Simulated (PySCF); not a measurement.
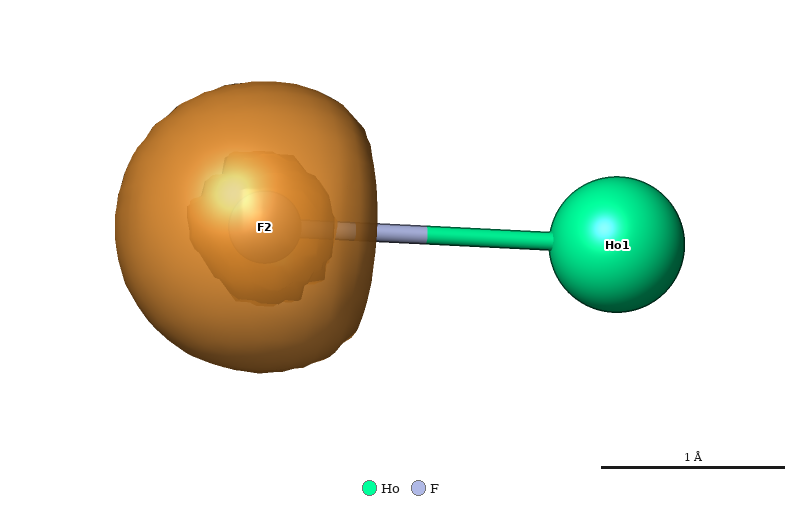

Figure 1: HoF (quintet). Isosurface of the ELF at 0.75 (orange), seen from one side. Only the valence region is drawn (cores and ρ < 0.01 e/Å³ removed).

Method: PBE0/x2c-SVPall, spin-free X2C-1e, Gaussian nucleus, at a bond length of 1.982 Å (PySCF 2.14.0).

```xyz
2

Ho    0.0000    0.0000   -0.2047
F     0.0000    0.0000    1.7773
```

**Describe the localisation domains.**

At this value the surface marks out one region wrapped around F (its valence shell).

Values along some short contacts:
Ho–F (1.98 Å): the ELF peaks at about 0.85 in the valence shell of F, 0.5 Å from its nucleus, and drops to about 0.20 between the two atoms.
